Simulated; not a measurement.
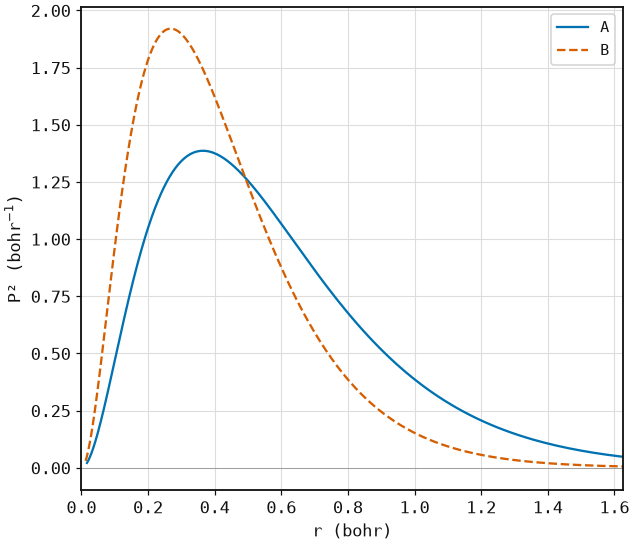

Two nuclei with the same 3 electrons, [He] 2s1 (high spin), were computed: Be⁺; Li. Computed with the in-house radial solver: non-relativistic Kohn-Sham, LB94 model potential, spin-polarised, spherical densities, point nucleus.

The plot shows P² of the 1s down orbital in both runs.

Assign A and B.

A is Li (⟨r⟩ = 0.581 bohr, eigenvalue −63.0 eV); B is Be⁺ (⟨r⟩ = 0.420 bohr, eigenvalue −133.0 eV). The larger nuclear charge pulls the orbital in.

Timing: of two timed runs behind this, the shorter needed 1.2 s of wall time and the longer 1.4 s, on one thread (processor not recorded).
